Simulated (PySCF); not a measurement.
# Run report: Bi²⁺, atomic calculation

- system: Bi²⁺, configuration 1s2 2s2 2p6 3s2 3p6 3d10 4s2 4p6 4d10 4f14 5s2 5p6 5d10 6s1 6p1 6d1, multiplicity 4.
- method: unrestricted LC-wPBE, def2-TZVPPD with ECP60, scalar-relativistic core potential (PySCF)

Input:
```python
from pyscf import gto, scf, dft, mp, cc
mol = gto.M(atom="Bi 0 0 0", charge=2, spin=3, symmetry="D2h",
            basis="def2-TZVPPD",
            ecp="def2-TZVPPD")
mf = dft.UKS(mol, xc="LC_WPBE")
mf.irrep_nelec = {'Ag': (4, 3), 'B1g': (1, 1), 'B2g': (2, 1), 'B3g': (1, 1), 'B1u': (1, 1), 'B2u': (2, 1), 'B3u': (1, 1)}
mf.kernel()
```

The script is an equivalent of what the driver set up; the driver started from orbitals of its own, so the log can be shorter than this script's would be, and it computed the properties (radii, ⟨L²⟩, response) afterwards. It held the occupations shell by shell, which the script's counts by irreducible representation don't always enforce.

Hardware: 1 CPU thread, shared host.

Log (extracts):
```
damping factor = 0
level_shift factor = 0
DIIS = <class 'pyscf.scf.diis.CDIIS'>
diis_start_cycle = 1
diis_space = 10
diis_damp = 0
SCF conv_tol = 1e-09
SCF conv_tol_grad = None
number electrons alpha = 12  beta = 9
XC functionals = LC_WPBE
    O. A. Vydrov and G. E. Scuseria.,  J. Chem. Phys. 125, 234109 (2006)
cycle= 1 E= -212.9637350533  delta_E= -0.00863  |g|= 0.0187  |ddm|= 0.426
cycle= 2 E= -212.964075926975  delta_E= -0.000341  |g|= 0.00449  |ddm|= 0.0622
cycle= 3 E= -212.96411170012  delta_E= -3.58e-05  |g|= 0.00112  |ddm|= 0.0168
cycle= 4 E= -212.964113980799  delta_E= -2.28e-06  |g|= 0.0004  |ddm|= 0.00397
cycle= 5 E= -212.9641142909  delta_E= -3.1e-07  |g|= 5.66e-05  |ddm|= 0.00216
cycle= 6 E= -212.964114297502  delta_E= -6.6e-09  |g|= 8.31e-06  |ddm|= 0.000363
cycle= 7 E= -212.964114297665  delta_E= -1.63e-10  |g|= 1.21e-06  |ddm|= 4.12e-05
converged SCF energy = -212.964114297665  <S^2> = 3.751169  2S+1 = 4.0005845
```

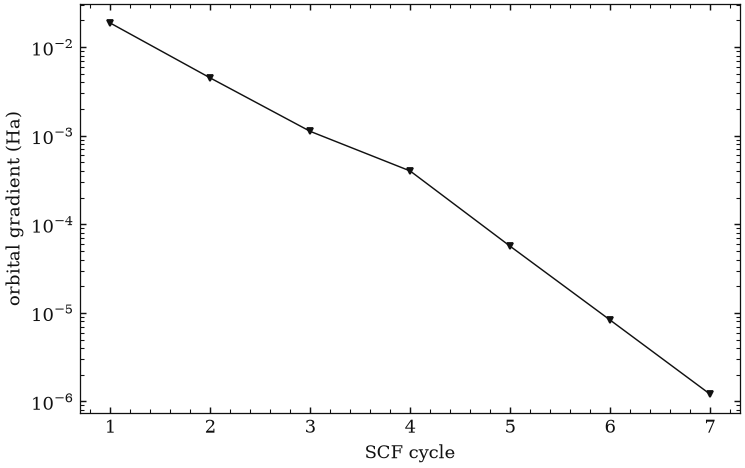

**Figure 1.** Convergence: orbital gradient against the SCF cycle. The residual falls at every step. It goes from 0.019 to 1.2×10⁻⁶ in 7 steps.

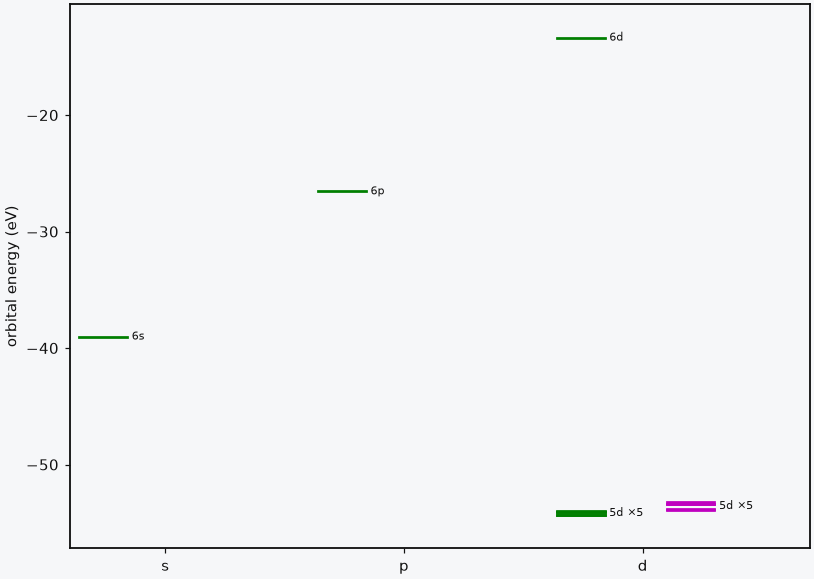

**Figure 2.** Orbital energies of the mean field, from the top down to −54.3 eV, by angular momentum, α spin at the left of each column and β at the right; ×n counts the orbitals under one label. Empty levels that the record names by l alone aren't drawn. The highest filled orbital is 6d α at −13.3 eV, the lowest empty one s β at −28.0 eV.

Key numbers:

- outcome: converged
- total energy (valence electrons, under a core potential): −212.964114 hartree
- ⟨S²⟩: 3.751
- ⟨L²⟩: 8.01
- SCF iterations: 7
- CPU time: 2.3 s (integrals apart)

Remarks:

The driver held the occupations shell by shell, and empty p levels lie below the filled 6d. This is not the ground configuration of the species. ⟨L²⟩ departs from that of the intended term, so the determinant mixes terms.
